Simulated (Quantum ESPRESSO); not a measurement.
# Strain and the band edges of KCuCl2 (invented, CuAu-ordered zincblende type)

Aim: how do the band edges of KCuCl2 (invented, CuAu-ordered zincblende type) move and split under small strains? The cell was relaxed beforehand at this level; its volume lies 11.9 % under that of the starting entry.

Method: DFT PBEsol, scalar-relativistic, plane waves, GBRV ultrasoft pseudopotentials, in Quantum ESPRESSO 7.5.

## (1) The structure

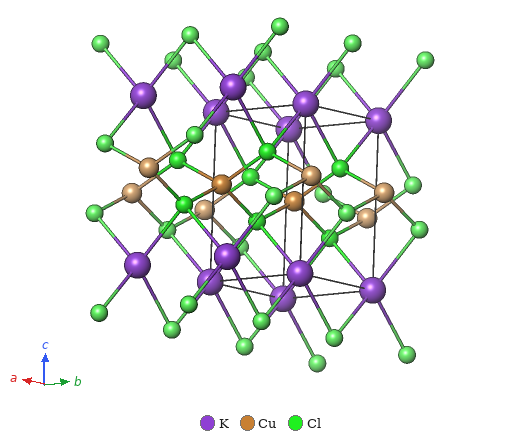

The cell as given, from a free direction (potassium purple, copper orange, chlorine green). 2×1×1 cells are drawn. Some periodic images of atoms are drawn too.

As a file:

```cif
data_structure
_symmetry_space_group_name_H-M 'P 1'
_symmetry_Int_Tables_number 1
_cell_length_a 4.1751
_cell_length_b 4.1751
_cell_length_c 6.2095
_cell_angle_alpha 90.000
_cell_angle_beta 90.000
_cell_angle_gamma 90.000
_cell_volume 108.24
loop_
_atom_site_label
_atom_site_type_symbol
_atom_site_fract_x
_atom_site_fract_y
_atom_site_fract_z
_atom_site_occupancy
K1 K 0.00000 0.00000 0.00000 1
Cu2 Cu 0.50000 0.50000 0.50000 1
Cl3 Cl 0.00000 0.50000 0.33161 1
Cl4 Cl 0.50000 0.00000 0.66839 1
```

## (2) Ground state

The self-consistent density of the unstrained cell, on which its band runs build.

Contents of scf.in:

```
&control
   calculation = 'scf'
   prefix = 'x'
   outdir = './tmp'
   pseudo_dir = './pseudo'
   tprnfor = .true.
   tstress = .true.
/
&system
   ibrav = 0
   nat = 4
   ntyp = 3
   ecutwfc = 45.0
   ecutrho = 270.0
   occupations = 'fixed'
   nbnd = 23
/
&electrons
   conv_thr = 1.0d-12
   mixing_beta = 0.7
   electron_maxstep = 100
/
ATOMIC_SPECIES
 K      39.0983  K.upf
 Cu     63.5460  Cu.upf
 Cl     35.4500  Cl.upf
CELL_PARAMETERS angstrom
     4.175127744    0.000000000    0.000000000
     0.000000000    4.175127744    0.000000000
     0.000000000    0.000000000    6.209476945
ATOMIC_POSITIONS crystal
 K      0.000000000   0.000000000   0.000000000
 Cu     0.500000000   0.500000000   0.500000000
 Cl     0.000000000   0.500000000   0.331610212
 Cl     0.500000000   0.000000000   0.668389788
K_POINTS automatic
 6 6 4 0 0 0
```

On the command line:

```sh
$ OMP_NUM_THREADS=1 mpirun -n 4 pw.x -nk 4 -in scf.in > scf.out
```

The program printed:

```text
Program PWSCF v.7.5

     This program is part of the open-source Quantum ESPRESSO suite
     for quantum simulation of materials; please cite
         "P. Giannozzi et al., J. Phys.:Condens. Matter 21 395502 (2009);
         "P. Giannozzi et al., J. Phys.:Condens. Matter 29 465901 (2017);
         "P. Giannozzi et al., J. Chem. Phys. 152 154105 (2020);
     in publications or presentations arising from this work. More details at

     Message from routine setup:
[...]
Computing stress (Cartesian axis) and pressure

     negative rho (up, down):  2.892E-02 0.000E+00
          total   stress  (Ry/bohr**3)                   (kbar)     P=       -0.32
  -0.00000298  -0.00000000   0.00000000           -0.44       -0.00        0.00
  -0.00000000  -0.00000298   0.00000000           -0.00       -0.44        0.00
   0.00000000   0.00000000  -0.00000066            0.00        0.00       -0.10

     Writing all to output data dir ./tmp/x.save/ :
     XML data file, charge density, pseudopotentials, collected wavefunctions

   JOB DONE.
[key lines of the parts left out:]
!    total energy              =    -527.14892039 Ry
convergence has been achieved in  15 iterations
```

Run time: 29 s. Hardware: 4 MPI ranks of Arm Neoverse V2, shared host; peak memory 0.13 GiB.

This step gave:

- free energy: -7172.2264 eV
- energy per atom: -1793.0566 eV
- volume per atom: 27.06 Å³
- pressure: -0.03267 GPa
- gap on the ground-state mesh: 1.333 eV

At this level the gap is 1.33 eV on the k-mesh of the self-consistent run, which can miss the band edges.

## (3) Curvature at the band edges

The curvature is taken from levels at small steps around each extremum, in 13 directions and at two step lengths.

Contents of bands.in:

```
&control
  verbosity = 'high'
   calculation = 'bands'
   prefix = 'x'
   outdir = './tmp'
   pseudo_dir = './pseudo'
/
&system
  nbnd = 31
   ibrav = 0
   nat = 4
   ntyp = 3
   ecutwfc = 45.0
   ecutrho = 270.0
   occupations = 'fixed'
/
&electrons
  diago_full_acc = .true.
  diago_thr_init = 1.0d-9
   conv_thr = 1.0d-12
   mixing_beta = 0.7
   electron_maxstep = 100
/
ATOMIC_SPECIES
 K      39.0983  K.upf
 Cu     63.5460  Cu.upf
 Cl     35.4500  Cl.upf
CELL_PARAMETERS angstrom
     4.175127744    0.000000000    0.000000000
     0.000000000    4.175127744    0.000000000
     0.000000000    0.000000000    6.209476945
ATOMIC_POSITIONS crystal
 K      0.000000000   0.000000000   0.000000000
 Cu     0.500000000   0.500000000   0.500000000
 Cl     0.000000000   0.500000000   0.331610212
 Cl     0.500000000   0.000000000   0.668389788
K_POINTS crystal
 159
   0.000000000  0.000000000  0.000000000 1
   0.005315938  0.000000000  0.000000000 1
   0.000000000  0.005315938  0.000000000 1
   0.000000000  0.000000000  0.007906152 1
   0.003758936  0.003758936  0.000000000 1
   0.003758936 -0.003758936  0.000000000 1
   0.003758936  0.000000000  0.005590493 1
   0.003758936  0.000000000 -0.005590493 1
      [... 151 more points cut here ...]
```

On the command line:

```sh
$ OMP_NUM_THREADS=1 mpirun -n 4 pw.x -nk 4 -in bands.in > bands.out
```

The program printed:

```text
[banner, memory and clock lines left out]
Program PWSCF v.7.5

     Atomic positions and unit cell read from directory:
     ./tmp/x.save/

     Message from routine setup:
     using ibrav=0 with symmetry is DISCOURAGED, use correct ibrav instead

     G-vector sticks info

     bravais-lattice index     =            0
     lattice parameter (alat)  =       7.8898  a.u.
     unit-cell volume          =     730.4511 (a.u.)^3
     number of atoms/cell      =            4
     number of atomic types    =            3
     number of electrons       =        42.00
[...]
9.6086  11.5278  11.9807  11.9810  12.2990  12.7354  12.7356

          k = 0.0000 0.0000 0.0053 (  3725 PWs)   bands (ev):

[...]
9.6080  11.5277  11.9809  11.9809  12.2995  12.7356  12.7356

     [... levels at further points cut ...]
          k = 0.1554 0.0940-0.3669 (  3723 PWs)   bands (ev):

[...]
-9.2285  -9.0134  -0.5308  -0.1958   0.0633   0.2759   1.0484   1.2042
     3.3333   3.4034   3.8765   4.0886   4.3364   7.2778   7.6862   9.4231
     9.9133  10.9186  11.2103  11.5665  11.9673  12.1842  13.0195

     XML data file, pseudopotentials, collected wavefunctions
```

Elapsed: 1.7 min, on 4 MPI ranks; peak memory 0.1 GiB; 6.9 min of CPU time.

Numbers from this step:

* gap: 1.308 eV
* least direct gap at the extrema: 1.368 eV

Principal masses from central differences at 0.008 and 0.03 1/Å; none where several bands meet, where no mass tensor could be fitted or where the gap at the point is too small for a parabola; 0.04 and 0.08 1/Å away from Γ, extrapolated to zero step, since the plane-wave count jumps with k. Band extrema:

```csv
band,point,k1,k2,k3,valleys in the zone,degeneracy,E - E_VBM (eV),direct gap there (eV),m1 (m_e),m2 (m_e),m3 (m_e),DOS mass of one valley (m_e),conductivity mass (m_e),non-parabolicity (1/eV)
conduction,Γ,0,0,0,1,1,1.308,1.368,0.39,0.39,0.439,0.406,0.405,-
valence,Γ-M 0.20,0.1018,0.1018,0,4,1,0,1.719,2,2.98,13.6,4.33,3.3,-
valence,"(0.12,0.12,-0.5)",0.1247,0.1247,-0.5,4,1,-0.0065,3.091,1.63,5.04,54.2,7.64,3.62,-
```

The refined gap is 1.308 eV, 25 meV under the value on the ground-state mesh, which misses an extremum.

## (4) Ground state of the strained cell: uniform, +1 %

Uniform scaling of the cell gives the volume potentials and the stiffness against it.

The cell differs from the one that the last finished run ended in (a 4.175 → 4.217 Å, b 4.175 → 4.217 Å, c 6.209 → 6.272 Å).

Contents of relax.in:

```
&control
   calculation = 'relax'
   prefix = 'x'
   outdir = './tmp'
   pseudo_dir = './pseudo'
   tprnfor = .true.
   tstress = .true.
   forc_conv_thr = 1.5d-04
   etot_conv_thr = 1.0d-06
   nstep = 40
/
&system
   ibrav = 0
   nat = 4
   ntyp = 3
   ecutwfc = 45.0
   ecutrho = 270.0
   occupations = 'fixed'
   nbnd = 23
/
&electrons
   conv_thr = 1.0d-10
   mixing_beta = 0.7
   electron_maxstep = 100
/
&ions
/
ATOMIC_SPECIES
 K      39.0983  K.upf
 Cu     63.5460  Cu.upf
 Cl     35.4500  Cl.upf
CELL_PARAMETERS angstrom
     4.216879021    0.000000000    0.000000000
     0.000000000    4.216879021    0.000000000
     0.000000000    0.000000000    6.271571714
ATOMIC_POSITIONS crystal
 K      0.000000000   0.000000000   0.000000000
 Cu     0.500000000   0.500000000   0.500000000
 Cl     0.000000000   0.500000000   0.331610212
 Cl     0.500000000   0.000000000   0.668389788
K_POINTS automatic
 6 6 4 0 0 0
```

On the command line:

```sh
$ OMP_NUM_THREADS=1 mpirun -n 4 pw.x -nk 4 -in relax.in > relax.out
```

The program printed:

```text
[banner, memory and clock lines left out]
Program PWSCF v.7.5

     Message from routine setup:
     using ibrav=0 with symmetry is DISCOURAGED, use correct ibrav instead

     G-vector sticks info

     bravais-lattice index     =            0
     lattice parameter (alat)  =       7.9687  a.u.
     unit-cell volume          =     752.5845 (a.u.)^3
     number of atoms/cell      =            4
     number of atomic types    =            3
     number of electrons       =        42.00
[...]
bfgs converged in   7 scf cycles and   6 bfgs steps
     (criteria: energy <  1.0E-06 Ry, force <  1.5E-04 Ry/Bohr)

     End of BFGS Geometry Optimization

     Final energy             =    -527.1485743451 Ry

     File ./tmp/x.bfgs deleted, as requested
Begin final coordinates

ATOMIC_POSITIONS (crystal)
[...]
Cl               0.0000000000        0.5000000000        0.3329642522
Cl               0.5000000000        0.0000000000        0.6670357478
End final coordinates

     XML data file, charge density, pseudopotentials, collected wavefunctions
[key lines of the parts left out:]
!    total energy              =    -527.14857435 Ry
convergence has been achieved in   7 iterations
```

It took 1.9 min on 4 MPI ranks; peak memory 0.15 GiB; 7.7 min of CPU time.

Step by step:

```csv
step,energy less that of the first step (eV),largest force (eV/Å)
1,0.0000,0.0407
2,-0.0001,0.0366
3,-0.0001,0.0322
4,-0.0002,0.0255
5,-0.0003,0.0156
6,-0.0003,0.0008
7,-0.0003,0.0000
```

Final coordinates:

```cif
data_structure
_symmetry_space_group_name_H-M 'P 1'
_symmetry_Int_Tables_number 1
_cell_length_a 4.2169
_cell_length_b 4.2169
_cell_length_c 6.2716
_cell_angle_alpha 90.000
_cell_angle_beta 90.000
_cell_angle_gamma 90.000
_cell_volume 111.52
loop_
_atom_site_label
_atom_site_type_symbol
_atom_site_fract_x
_atom_site_fract_y
_atom_site_fract_z
_atom_site_occupancy
K1 K 0.00000 0.00000 0.00000 1
Cu2 Cu 0.50000 0.50000 0.50000 1
Cl3 Cl 0.00000 0.50000 0.33296 1
Cl4 Cl 0.50000 0.00000 0.66704 1
```

From the first step to the last the energy fell by 0.000 eV, and the largest move was 0.008 Å (Cl3 and 1 other atom alike).

## (5) Strained cell: uniform, +1 %

The levels at the band extrema in this cell.

Contents of bands.in:

```
&control
  verbosity = 'high'
   calculation = 'bands'
   prefix = 'x'
   outdir = './tmp'
   pseudo_dir = './pseudo'
/
&system
  nbnd = 28
   ibrav = 0
   nat = 4
   ntyp = 3
   ecutwfc = 45.0
   ecutrho = 270.0
   occupations = 'fixed'
/
&electrons
  diago_full_acc = .true.
  diago_thr_init = 1.0d-9
   conv_thr = 1.0d-10
   mixing_beta = 0.7
   electron_maxstep = 100
/
ATOMIC_SPECIES
 K      39.0983  K.upf
 Cu     63.5460  Cu.upf
 Cl     35.4500  Cl.upf
CELL_PARAMETERS angstrom
     4.216879021    0.000000000    0.000000000
     0.000000000    4.216879021    0.000000000
     0.000000000    0.000000000    6.271571714
ATOMIC_POSITIONS crystal
 K      0.000000000   0.000000000   0.000000000
 Cu     0.500000000   0.500000000   0.500000000
 Cl     0.000000000   0.500000000   0.332964252
 Cl     0.500000000   0.000000000   0.667035748
K_POINTS crystal
 3
   0.000000000  0.000000000  0.000000000 1
  -0.101839801 -0.101819429  0.000000000 1
  -0.101839801  0.101819429  0.000000000 1
```

On the command line:

```sh
$ OMP_NUM_THREADS=1 mpirun -n 4 pw.x -nk 4 -in bands.in > bands.out
```

The program printed:

```text
[banner, memory and clock lines left out]
Program PWSCF v.7.5

     Atomic positions and unit cell read from directory:
     ./tmp/x.save/

     Message from routine setup:
     using ibrav=0 with symmetry is DISCOURAGED, use correct ibrav instead

     Message from routine divide_et_impera:
     suboptimal parallelization: some nodes have no k-points

     G-vector sticks info

     bravais-lattice index     =            0
     lattice parameter (alat)  =       7.9687  a.u.
     unit-cell volume          =     752.5845 (a.u.)^3
     number of atoms/cell      =            4
[...]
-9.5481  -9.2834  -0.4168  -0.3039  -0.3039   0.3255   0.9427   0.9427
     3.0690   3.2430   3.9497   3.9497   4.0378   5.3577   7.3778   9.0661
     9.2579  11.1637  11.6555  11.6555

          k =-0.1018-0.1018 0.0000 (  3848 PWs)   bands (ev):

[...]
9.4074  11.0006  11.3273  11.6679

          k =-0.1018 0.1018 0.0000 (  3848 PWs)   bands (ev):

[...]
-9.5482  -9.2966  -0.6222  -0.3164  -0.1901   0.3285   0.7998   0.9957
     3.1136   3.2227   3.7463   3.8355   4.1027   5.7598   7.6603   9.1830
     9.4074  11.0006  11.3273  11.6679

     XML data file, pseudopotentials, collected wavefunctions
```

Wall time 4.1 s (4 MPI ranks); peak memory 0.15 GiB; 16 s of CPU time.

From the highest filled level of the list; bands 1 to 21 are filled. Levels at the listed points:

```csv
k1,k2,k3,band 19 (eV),band 20 (eV),band 21 (eV),band 22 (eV),band 23 (eV),band 24 (eV)
0,0,0,-0.153,-0.153,-0.0649,1.255,3.275,4.963
-0.1018,-0.1018,0,-0.3564,-0.2672,0,1.657,3.558,5.08
-0.1018,0.1018,0,-0.3564,-0.2672,0,1.657,3.558,5.08
```

## (6) Ground state of the strained cell: uniform, -1 %

The same strain reversed: the difference of the two runs gives the linear term.

The cell differs from the one that the last finished run ended in (a 4.217 → 4.133 Å, b 4.217 → 4.133 Å, c 6.272 → 6.147 Å).

Edit relax.in of step 4 so:

```diff
@@ -32,5 +32,5 @@
 CELL_PARAMETERS angstrom
-     4.216879021    0.000000000    0.000000000
-     0.000000000    4.216879021    0.000000000
-     0.000000000    0.000000000    6.271571714
+     4.133376467    0.000000000    0.000000000
+     0.000000000    4.133376467    0.000000000
+     0.000000000    0.000000000    6.147382176
 ATOMIC_POSITIONS crystal
```

On the command line:

```sh
$ OMP_NUM_THREADS=1 mpirun -n 4 pw.x -nk 4 -in relax.in > relax.out
```

The program printed:

```text
[banner, memory and clock lines left out]
Program PWSCF v.7.5

     Message from routine setup:
     using ibrav=0 with symmetry is DISCOURAGED, use correct ibrav instead

     G-vector sticks info

     bravais-lattice index     =            0
     lattice parameter (alat)  =       7.8109  a.u.
     unit-cell volume          =     708.7560 (a.u.)^3
     number of atoms/cell      =            4
     number of atomic types    =            3
     number of electrons       =        42.00
[...]
bfgs converged in   7 scf cycles and   6 bfgs steps
     (criteria: energy <  1.0E-06 Ry, force <  1.5E-04 Ry/Bohr)

     End of BFGS Geometry Optimization

     Final energy             =    -527.1479342113 Ry

     File ./tmp/x.bfgs deleted, as requested
Begin final coordinates

ATOMIC_POSITIONS (crystal)
[...]
Cl               0.0000000000        0.5000000000        0.3302604771
Cl               0.5000000000        0.0000000000        0.6697395229
End final coordinates

     XML data file, charge density, pseudopotentials, collected wavefunctions
[key lines of the parts left out:]
!    total energy              =    -527.14793421 Ry
convergence has been achieved in   3 iterations
```

Wall time 1.8 min (4 MPI ranks); peak memory 0.15 GiB.

The steps of the relaxation:

| step | energy less that of the first step (eV) | largest force (eV/Å) |
| --- | --- | --- |
| 1 | 0.0000 | 0.0477 |
| 2 | -0.0001 | 0.0421 |
| 3 | -0.0002 | 0.0358 |
| 4 | -0.0003 | 0.0265 |
| 5 | -0.0004 | 0.0125 |
| 6 | -0.0004 | 0.0001 |
| 7 | -0.0004 | 0.0001 |

The relaxed structure:

```xyz
4
Lattice="4.1334 0.0000 0.0000 0.0000 4.1334 0.0000 0.0000 0.0000 6.1474" Properties=species:S:1:pos:R:3 pbc="T T T"
K     0.0000    0.0000    0.0000
Cu    2.0667    2.0667    3.0737
Cl    0.0000    2.0667    2.0302
Cl    2.0667    0.0000    4.1171
```

From the first step to the last the energy fell by 0.000 eV, and the largest move was 0.008 Å (Cl4 and 1 other atom alike).

## (7) Strained cell: uniform, -1 %

Edit bands.in of step 5 so:

```diff
@@ -28,5 +28,5 @@
 CELL_PARAMETERS angstrom
-     4.216879021    0.000000000    0.000000000
-     0.000000000    4.216879021    0.000000000
-     0.000000000    0.000000000    6.271571714
+     4.133376467    0.000000000    0.000000000
+     0.000000000    4.133376467    0.000000000
+     0.000000000    0.000000000    6.147382176
 ATOMIC_POSITIONS crystal
@@ -34,4 +34,4 @@
  Cu     0.500000000   0.500000000   0.500000000
- Cl     0.000000000   0.500000000   0.332964252
- Cl     0.500000000   0.000000000   0.667035748
+ Cl     0.000000000   0.500000000   0.330260477
+ Cl     0.500000000   0.000000000   0.669739523
 K_POINTS crystal
```

On the command line:

```sh
$ OMP_NUM_THREADS=1 mpirun -n 4 pw.x -nk 4 -in bands.in > bands.out
```

The program printed:

```text
[banner, memory and clock lines left out]
Program PWSCF v.7.5

     Atomic positions and unit cell read from directory:
     ./tmp/x.save/

     Message from routine setup:
     using ibrav=0 with symmetry is DISCOURAGED, use correct ibrav instead

     Message from routine divide_et_impera:
     suboptimal parallelization: some nodes have no k-points

     G-vector sticks info

     bravais-lattice index     =            0
     lattice parameter (alat)  =       7.8109  a.u.
     unit-cell volume          =     708.7560 (a.u.)^3
     number of atoms/cell      =            4
[...]
-8.9108  -8.6238  -0.1004   0.0407   0.0407   0.6937   1.3461   1.3461
     3.4529   3.6647   4.4496   4.4496   4.5435   5.9631   7.8116   9.6313
    10.0047  11.9047  12.3171  12.3171

          k =-0.1018-0.1018 0.0000 (  3593 PWs)   bands (ev):

[...]
9.9793  11.7074  11.9368  12.3432

          k =-0.1018 0.1018 0.0000 (  3593 PWs)   bands (ev):

[...]
-8.9113  -8.6386  -0.2957   0.0262   0.1449   0.6981   1.1883   1.4039
     3.5032   3.6402   4.2304   4.3275   4.5993   6.3839   8.1286   9.9227
     9.9793  11.7074  11.9368  12.3432

     XML data file, pseudopotentials, collected wavefunctions
```

The job ended after 3.4 s (4 MPI ranks; peak memory 0.15 GiB).

From the highest filled level of the list; bands 1 to 21 are filled. Levels at the listed points:

```csv
k1,k2,k3,band 19 (eV),band 20 (eV),band 21 (eV),band 22 (eV),band 23 (eV),band 24 (eV)
0,0,0,-0.1496,-0.1496,-0.0557,1.364,3.212,5.032
-0.1018,-0.1018,0,-0.3689,-0.2718,0,1.785,3.529,5.323
-0.1018,0.1018,0,-0.3689,-0.2718,0,1.785,3.529,5.323
```

## (8) Ground state of the strained cell: along x, +1 %

A stretch along x gives the potentials and stresses for that axis.

The cell differs from the one that the last finished run ended in (a 4.133 → 4.217 Å, b 4.133 → 4.175 Å, c 6.147 → 6.209 Å).

Edit relax.in of step 6 so:

```diff
@@ -32,5 +32,5 @@
 CELL_PARAMETERS angstrom
-     4.133376467    0.000000000    0.000000000
-     0.000000000    4.133376467    0.000000000
-     0.000000000    0.000000000    6.147382176
+     4.216879021    0.000000000    0.000000000
+     0.000000000    4.175127744    0.000000000
+     0.000000000    0.000000000    6.209476945
 ATOMIC_POSITIONS crystal
```

On the command line:

```sh
$ OMP_NUM_THREADS=1 mpirun -n 4 pw.x -nk 4 -in relax.in > relax.out
```

The program printed:

```text
[banner, memory and clock lines left out]
Program PWSCF v.7.5

     Message from routine setup:
     using ibrav=0 with symmetry is DISCOURAGED, use correct ibrav instead

     G-vector sticks info

     bravais-lattice index     =            0
     lattice parameter (alat)  =       7.9687  a.u.
     unit-cell volume          =     737.7556 (a.u.)^3
     number of atoms/cell      =            4
     number of atomic types    =            3
     number of electrons       =        42.00
[...]
bfgs converged in   7 scf cycles and   6 bfgs steps
     (criteria: energy <  1.0E-06 Ry, force <  1.5E-04 Ry/Bohr)

     End of BFGS Geometry Optimization

     Final energy             =    -527.1489115233 Ry

     File ./tmp/x.bfgs deleted, as requested
Begin final coordinates

ATOMIC_POSITIONS (crystal)
[...]
Cl               0.0000000000        0.5000000000        0.3331787468
Cl               0.5000000000        0.0000000000        0.6681952290
End final coordinates

     XML data file, charge density, pseudopotentials, collected wavefunctions
[key lines of the parts left out:]
!    total energy              =    -527.14891152 Ry
convergence has been achieved in   7 iterations
```

It took 2.6 min on 4 MPI ranks; peak memory 0.15 GiB.

Step by step:

| step | energy less that of the first step (eV) | largest force (eV/Å) |
| --- | --- | --- |
| 1 | 0.0000 | 0.0461 |
| 2 | -0.0001 | 0.0415 |
| 3 | -0.0001 | 0.0365 |
| 4 | -0.0002 | 0.0291 |
| 5 | -0.0003 | 0.0179 |
| 6 | -0.0003 | 0.0035 |
| 7 | -0.0003 | 0.0032 |

First to last step the energy falls by 0.000 eV; the largest move, 0.010 Å, is that of Cl3.

(Part 1 of 2 ends here.)

[Launcher and loader lines and one remark on files are left out of these logs.]

[Logs are printed without paths, hosts, clocks, repeated set-up lines and the standing remarks that a program may print on its own settings, such as how far it seeks lower states.]

[Hosts, paths, dates, database ids (printed as entryN), source tags and the programs' standing remarks are cut or masked in the printed files.]
